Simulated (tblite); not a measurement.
# Run report: C$_{4}$H$_{10}$Si (charge +1), frequency calculation

System: C$_{4}$H$_{10}$Si, charge +1, multiplicity 2, SMILES C[CH+][Si](C)C.
Method: GFN2-xTB harmonic vibrations, gas phase (tblite 0.8.0).

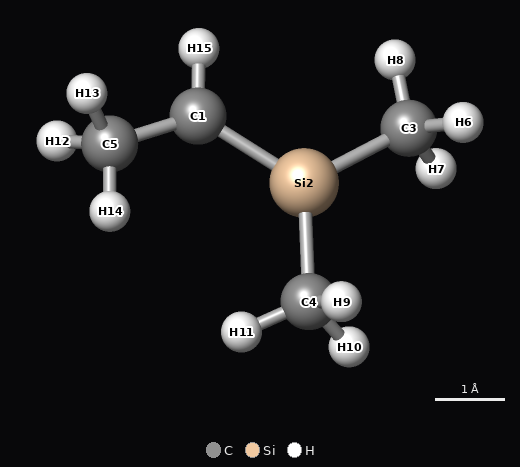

Fig. 1: The input geometry (ball-and-stick view, seen at a tilt; atoms are numbered from 1 in the order of the input).

Input file
```
{"job": {"kind": "ir", "xc": "GFN2-xTB", "basis": "xTB"}, "charge": 1, "multiplicity": 2}
C     -0.032352     0.869573    -0.271505
Si    -1.388838    -0.365573    -0.219371
C     -1.746239    -1.339266    -1.784072
C     -2.380036    -0.668040     1.347914
C      0.443044     1.701679     0.835372
H     -1.608273    -2.407551    -1.623130
H     -2.775274    -1.198202    -2.111513
H     -1.096262    -1.044865    -2.606793
H     -2.061201    -1.585175     1.842751
H     -3.441436    -0.778819     1.125126
H     -2.279167     0.143327     2.067487
H      0.377119     2.760760     0.561119
H      1.516252     1.540186     0.987009
H     -0.081264     1.538367     1.771625
H      0.491751     1.017334    -1.210106
```

The first line tells a small driver script what to run in tblite; the rest is the geometry in Å.

Run as:
```bash
OMP_NUM_THREADS=1 python <driver script> task.json out
```

Output
```
mode    cm-1     km/mol
  1     -37.3      0.03
  2      15.8      0.02
  3      64.9      0.07
  4     121.6      3.41
  5     135.8      6.48
  6     158.1      6.10
  7     212.3     12.86
  8     322.7     20.31
  9     588.4     12.17
 10     646.2      1.55
 11     771.4      0.16
 12     785.5      2.40
 13     793.0      5.26
 14     831.4    108.95
 15     863.7    151.93
 16     882.1    265.85
 17     888.5     16.69
 18    1005.8      8.55
 19    1177.6      7.01
 20    1291.0      7.95
 21    1338.4    126.27
 22    1355.1     78.80
 23    1361.7     25.75
 24    1384.8     13.98
 25    1409.7      1.42
 26    1412.3      6.90
 27    1415.7     18.44
 28    1419.8     17.79
 29    1445.6     22.02
 30    2909.5      5.70
 31    2952.0     10.39
 32    3006.4      6.83
 33    3010.7     10.30
 34    3014.3     14.88
 35    3016.3      0.86
 36    3017.7      1.74
 37    3021.7      4.43
 38    3023.4      9.70
 39    3065.6      5.60
ZPE 324.031  H(298)-E 350.842  G(298)-E 233.847 kJ/mol  S 392.40 J/(mol K)
```

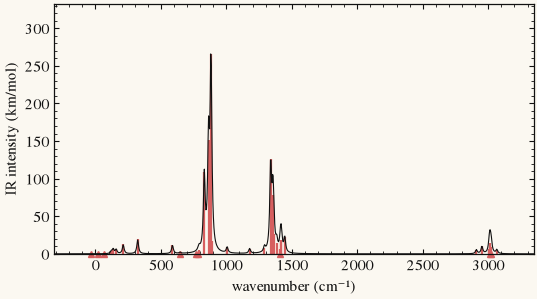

Fig. 2: Harmonic infrared spectrum, unscaled: sticks (degenerate modes added up, dark ones marked on the axis) with a Lorentzian envelope of 16 cm⁻¹ full width, scaled to the tallest stick; imaginary modes are drawn at negative wavenumbers. 39 modes from 37i to 3066 cm⁻¹, 1 imaginary beyond 8i (37i cm⁻¹): not a clean minimum; so soft a mode can be a shallow saddle, an incomplete relaxation or noise of the force constants. The strongest line is at 882 cm⁻¹ (266 km/mol).

Key numbers

- outcome: converged
- total energy: −405.2613 eV
- zero-point energy: 77.4450 kcal/mol
- hardware: 1 CPU thread, shared host
- wall time: 0.77 s
- peak memory: 0.87 GiB

Hardware: one thread of Intel Xeon Platinum 8259CL. The machine was shared with other jobs.
